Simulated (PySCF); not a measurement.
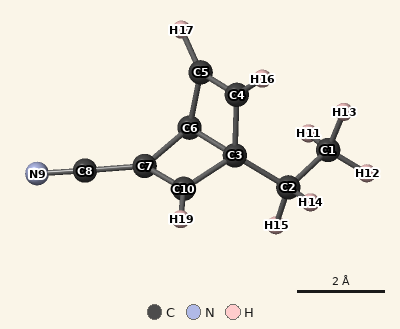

This is the input geometry for a relaxation of C9H9N. Style: ball-and-stick. Shown face on.

The start comes from GFN2-xTB. Its atoms were then displaced at random by about 0.01 Å.

Method: PBE0-D3(BJ)/def2-SVP geometry optimisation, gas phase in PySCF.

```xyz
19

C    -2.2805   -0.3935    0.7881
C    -1.4093   -0.8053   -0.3721
C    -0.1529    0.0136   -0.4466
C    -0.1576    1.5324   -0.3214
C     0.7177    1.5834    0.6371
C     0.9427    0.1028    0.6891
C     1.9323   -0.3891   -0.3725
C     3.3126   -0.6056   -0.3017
N     4.4247   -0.7937   -0.1831
C     0.9896   -0.4476   -1.3275
H    -1.7897   -0.4768    1.7416
H    -3.1927   -0.9797    0.8197
H    -2.6227    0.6829    0.6601
H    -1.9560   -0.6859   -1.3098
H    -1.1449   -1.8664   -0.2569
H    -0.7551    2.2662   -0.8696
H     1.2029    2.3935    1.1870
H     0.8946   -0.4276    1.6399
H     1.0133   -0.6968   -2.3806
```

### What does the optimiser find from here?

N9 moves most after the best rigid fit: 0.11 Å. By element the largest moves are N 0.11 Å, H 0.07 Å, C 0.07 Å. Among the contacts that change: C4–C5 1.299 → 1.340 Å, C1–H13 1.137 → 1.101 Å, C8–N9 1.134 → 1.161 Å, C1–H11 1.076 → 1.101 Å. Among the angles between lasting bonds that change: C4–C3–C10 110.7° → 114.9°, C5–C6–C7 113.0° → 116.3°, C3–C6–H18 124.7° → 121.5°. After 8 geometry steps the energy has fallen by 5.35 kcal/mol. The run took 2.4 min on 1 thread of AMD EPYC 7R43 64-Core Processor, on a shared host.

Step by step:

| step | E − E(0), kcal/mol |
| --- | --- |
| 0 | 0.00 |
| 1 | -5.06 |
| 2 | -5.24 |
| 3 | -5.28 |
| 4 | -5.30 |
| 5 | -5.32 |
| 6 | -5.34 |
| 7 | -5.34 |
| 8 | -5.35 |

Final geometry:

```xyz
19

C    -2.3025   -0.3854    0.7879
C    -1.3826   -0.7889   -0.3527
C    -0.1289    0.0541   -0.4616
C    -0.2044    1.5737   -0.3193
C     0.7045    1.6289    0.6643
C     0.9469    0.1311    0.6778
C     1.9216   -0.4062   -0.3669
C     3.3123   -0.6738   -0.3029
N     4.4493   -0.8932   -0.2198
C     1.0012   -0.4505   -1.3496
H    -1.7854   -0.4415    1.7586
H    -3.1803   -1.0462    0.8397
H    -2.6626    0.6479    0.6706
H    -1.9230   -0.7240   -1.3141
H    -1.0827   -1.8452   -0.2456
H    -0.7685    2.3292   -0.8727
H     1.1701    2.4452    1.2212
H     0.8338   -0.4336    1.6144
H     1.0504   -0.7145   -2.4086
```

The end point in the same view:

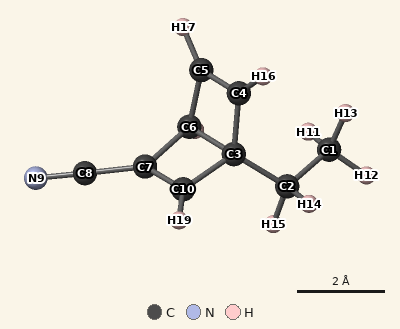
